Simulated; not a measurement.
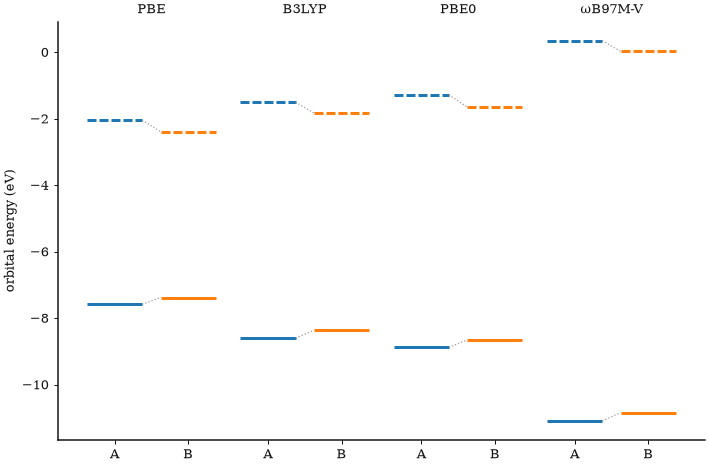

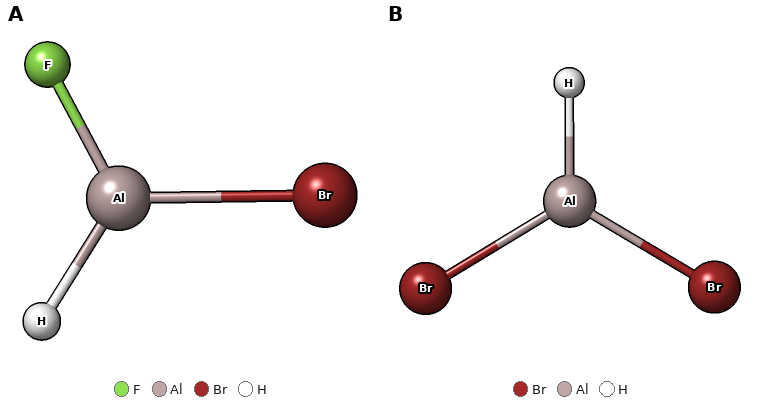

One change: A, AlHBrF (SMILES [F][AlH][Br]), becomes B, AlHBr₂ (SMILES [Br][AlH][Br]). F on Al is replaced by Br. HOMO (solid) and LUMO (dashed) computed in def2-TZVPP at PBE0-D4/def2-TZVP geometries, both minima by their frequencies, gas phase. Empty levels above zero depend strongly on the basis.

Question: What does the change do to HOMO and LUMO?

Answer: PBE: the HOMO rises by 0.20 eV, the LUMO falls by 0.35 eV, and the separation goes from 5.55 to 4.99 eV. B3LYP: the HOMO rises by 0.23 eV, the LUMO falls by 0.32 eV, and the separation goes from 7.10 to 6.54 eV. PBE0: the HOMO rises by 0.23 eV, the LUMO falls by 0.37 eV, and the separation goes from 7.60 to 7.00 eV. ωB97M-V: the HOMO rises by 0.25 eV, the LUMO falls by 0.33 eV, and the separation goes from 11.44 to 10.87 eV.

Question: Do the functionals agree on the effect?

Answer: They agree on the direction for both levels; the HOMO shift lies between 0.20 and 0.25 eV and the LUMO shift between −0.37 and −0.32 eV, while the separations themselves differ by up to 5.9 eV between functionals.
